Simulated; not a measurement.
# A defect in a wire: (3,3) C nanotube, B in place of one C, part 2 of 4

Aim: how much does this defect scatter, and at which energies?

DFT PBE, plane waves, PAW; relaxation of a wire's period (the session's first sound run).

So far. Step 2 (Relaxation of atoms and period): The cell's length comes to 2.466 Å with spin left out.

## (3) The wire at its relaxed period

This step: DFT PBE, plane waves, PAW; channels and complex bands of a perfect wire.

At the relaxed period the Bloch states of the perfect wire are found at each energy: those that move forward count the open channels, and those that decay describe how a disturbance dies away inside the wire itself. An energy step of 0.035 eV is under the 0.039 eV that the program asks for its thermal average at 300 K.

File input.yaml:

```yaml
crystal:
  lattice:
    - [10.868, 0.0, 0.0]
    - [0.0, 10.806, 0.0]
    - [0.0, 0.0, 2.4664819466]
  atoms:
    - { symbol: C, position: [0.648270333, 0.625321483, 0.0] }
    - { symbol: C, position: [0.693514289, 0.500080905, 0.0] }
    - { symbol: C, position: [0.306485711, 0.499919095, 0.5] }
    - { symbol: C, position: [0.351729667, 0.374678517, 0.5] }
    - { symbol: C, position: [0.466301137, 0.6917572, 0.5] }
    - { symbol: C, position: [0.596808716, 0.66874403, 0.5] }
    - { symbol: C, position: [0.596793625, 0.331410626, 0.5] }
    - { symbol: C, position: [0.68187081, 0.433551851, 0.5] }
    - { symbol: C, position: [0.31812919, 0.566448149, 0.0] }
    - { symbol: C, position: [0.403206375, 0.668589374, 0.0] }
    - { symbol: C, position: [0.403191284, 0.33125597, 0.0] }
    - { symbol: C, position: [0.533698863, 0.3082428, 0.0] }
kpoints:
  mp_grid: { grid: [1, 1, 33] }
scf:
  occupations: { method: fermi_dirac, width: 0.05 }
hamiltonian:
  xc: pbe
output:
  transmission:
    e_range: [-1.26, 1.26]
    de: 0.035
    kmesh: [1, 1]
    reduced_basis: true
    leads: [[0, 0]]
basis:
  ecutwfc: "350 eV"
```

Started as:

```bash
$ dft run input.yaml --threads 4 --pin off --max-ram 16384MiB --backend cpu --events-out ev --progress --plain --runs-dir out
```

Numbers of over 12 decimals in the logs are rounded to 6 here.

Log:

```text
Warning: basis.ecutwfc = 350 eV is below the records' recommended 420 eV, and the density's cutoff is lower with it unless basis.ecutrho_ratio is high enough to keep the records' density cutoff: compare with a run at a higher cutoff
[...]
Crystal: 12 atoms, lattice volume = 289.663 Å³
Basis set: ecut = 350 eV, 4291 PW (Γ)
Bands: 36, of which v1, the nominal top of the filled ones, is band 24 counted from 1 (23 counted from 0)
Symmetry: 4 space group operations
[...]
k-points: 17 of 33
[...]
SCF iter   1: F=—  HF=-3005.233207 eV  |F-HF|=—  |Δ(HF+E_count)|=         —  Δρ=6.35e-3  dr2=7.29e-2  ethr=1.77e-3  ⟨swp⟩=11.5  Hψ=3924  notcnv=0  defer=59
[...]
SCF iter   8: F=-3005.230900 eV  HF=-3005.230900 eV  |F-HF|=1.08e-8  |Δ(HF+E_count)|=   1.19e-7  Δρ=2.47e-6  dr2=1.44e-8  ethr=2.08e-10  ⟨swp⟩=17.2  Hψ=3245  notcnv=0
SCF 1 converged in 8 iterations: F = -3005.230900 eV  dr2 = 1.44e-8
[...]
transmission: 4 of 4 steps passed
SCF converged after 8 iterations
Free energy (F): -3005.230900 eV
[...]
Internal energy: -3005.227168 eV  (E = F + TS)
E sigma→0 (E₀):  -3005.229034 eV
Entropy (-TS):   -0.003732 eV (-0.311 meV/atom)
Fermi energy:    0.002749 eV
[...]
--- Band table (eV; the first three rows and the last of 17) ---
  k-point 0: bands = [... 20 lower, -3.9475, -3.5181, -3.2348, -1.4683, 1.1248, 3.0731, 3.3718, 3.4007, ... 8 higher]
  k-point 1: bands = [... 20 lower, -3.9312, -3.5429, -3.3026, -1.4513, 1.1272, 3.0950, 3.3862, 3.4027, ... 8 higher]
  k-point 2: bands = [... 20 lower, -3.8827, -3.6171, -3.4997, -1.4007, 1.1309, 3.1604, 3.4034, 3.4283, ... 8 higher]
  k-point 16: bands = [... 20 lower, -2.8035, -2.8022, -2.4625, -2.4610, 0.8769, 0.8773, 1.0815, 1.0824, ... 8 higher]
--- Transmission ---
  basis      : 861 plane waves across, 4 finite elements along
  points     : 1, standing for a mesh of 1 x 1
  filling    : by the input's occupations and mesh, since the crystals that have channels conduct as metals do. If one of these is a semiconductor, that mesh has misplaced its level
  energies   : 73 from -1.260000 to 1.260000 eV about the Fermi level, 0.035000 eV apart; the leads are filled to 0.000000 eV, and channels, transmission and decay are at 0.000000 eV
  crystal 0  : C12, at the sites [0, 0], period 2.4665 Å: whole cells are its period
    offset         : up to 0.0000 Å between an atom of the period and one for which it stands
    filled         : 8.1 meV over the level at which it is neutral
    channels       : 2.000000e0 a spin
    conductance    : 1.3158e14 S/m² at 300 K; may be off by some 0.1 % by where its bands' edges are placed, 0.0 % from the distance to neutral
```

Wall time 7.9 min (4 threads of Arm Neoverse V2, shared host); peak memory 5.6 GiB.

This step gave:

```yaml
energy_at_zero_smearing: -3005.2290 eV
channels_at_the_energy_nearest_the_fermi_level_one_spin: 2
conductance_of_the_lead_as_this_run_defines_it: 1.994 G₀
band_gap: 0 eV
```

The open channels of the lead, one spin by energy, zero at the Fermi level:

```csv
energy (eV),"open channels of the lead, one spin"
-1.190,2
-1.085,2
-1.015,2
-0.910,2
-0.805,2
-0.700,2
-0.595,2
-0.490,2
-0.385,2
-0.315,2
-0.210,2
-0.105,2
0.000,2
0.105,2
0.210,2
0.315,2
0.385,2
0.490,2
0.595,2
0.700,2
0.805,6
0.910,6
1.015,6
1.085,6
1.190,5
```

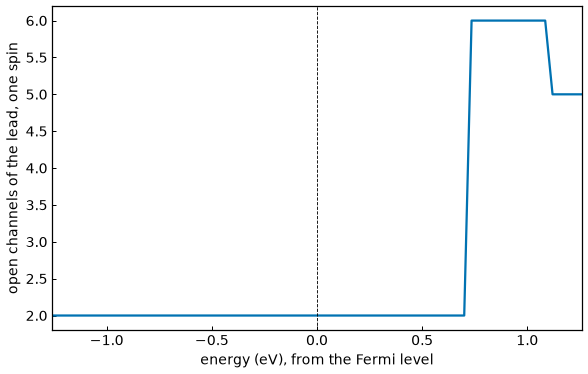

Open channels of the lead, one spin, plotted against energy.

The slowest values at each energy, most degenerate partners merged, listed up to 1.5 1/Å. The Im kz of the slowest decaying states by energy, zero at the Fermi level:

```
energy (eV)  decay 1 (Å⁻¹)  decay 2 (Å⁻¹)  decay 3 (Å⁻¹)  decay 4 (Å⁻¹)
     -1.190          0.218          0.219          0.370          0.417
     -1.015          0.228          0.228          0.381          0.423
     -0.805          0.234          0.234          0.392          0.429
     -0.595          0.234          0.235          0.402          0.431
     -0.385          0.230          0.230          0.411          0.427
     -0.210          0.222          0.222          0.417          0.422
      0.000          0.206          0.207          0.415          0.424
      0.210          0.183          0.184          0.405          0.430
      0.385          0.155          0.156          0.394          0.434
      0.595          0.101          0.102          0.375          0.437
      0.805          0.342          0.440          0.442          0.443
      1.015          0.263          0.439          0.439          0.441
      1.190          0.198          0.435          0.436          0.441
```

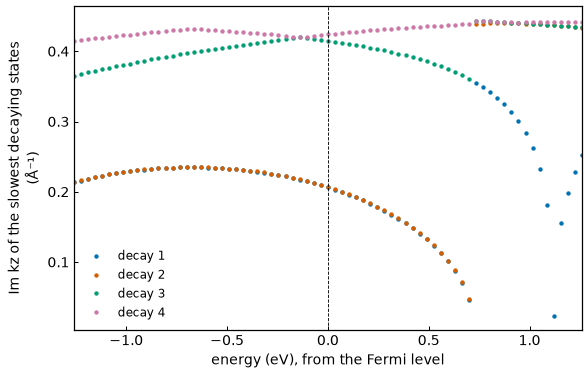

Im kz of the slowest decaying states, plotted against energy.

By hand: the program gives 1.3158 × 10^14 S/m² over the cell's cross-section of 117.44 Å² = 1.174 × 10^-18 m², so one cell conducts 1.545 × 10^-4 S. Divided by G0 = 2e²/h = 7.748 × 10^-5 S this is 1.99 G0, a resistance of 6.47 kΩ.

At the computed energy nearest the Fermi level there are 2 channels a spin, and the thermal average gives 1.99 G₀.

[end of part 2 of 4]

[Logs are printed without paths, hosts, clocks, repeated set-up lines and the standing remarks that a program may print on its own settings, such as how far it seeks lower states.]

[Hosts, paths, dates, database ids (printed as entryN), source tags and the programs' standing remarks are cut or masked in the printed files.]
